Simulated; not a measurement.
# Bands of honeycomb GaP monolayer along high-symmetry lines

Honeycomb GaP monolayer, a = 3.881 Å in the plane. The bands below were computed with PBE (a plane-wave cutoff of 420 eV and 12 × 12 × 1 k-points). Zero is the top of the valence band.

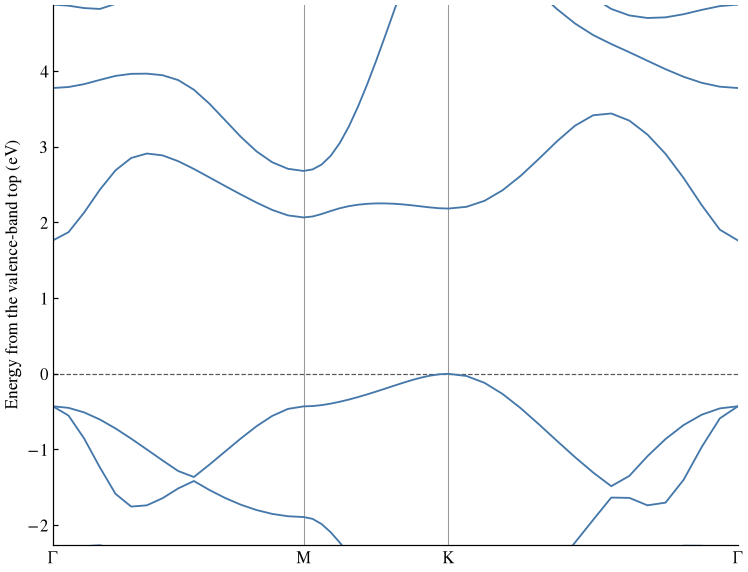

**Where on the path is the highest filled state?** At K.

**Where is the bottom of the conduction band?** At Γ.

**Is the gap on this path direct, and how large is it?** Indirect, 1.76 eV; the smallest vertical gap is 2.18 eV.

Gaps from PBE tend to fall short of measured ones, often by a third or more.

The run (SCF, bands and DOS, PBE-D3(BJ), GaP, 2 atoms, k-mesh 12×12×1, cutoff 420 eV) took 6.4 s on 2 threads of Arm Neoverse V2, shared host.
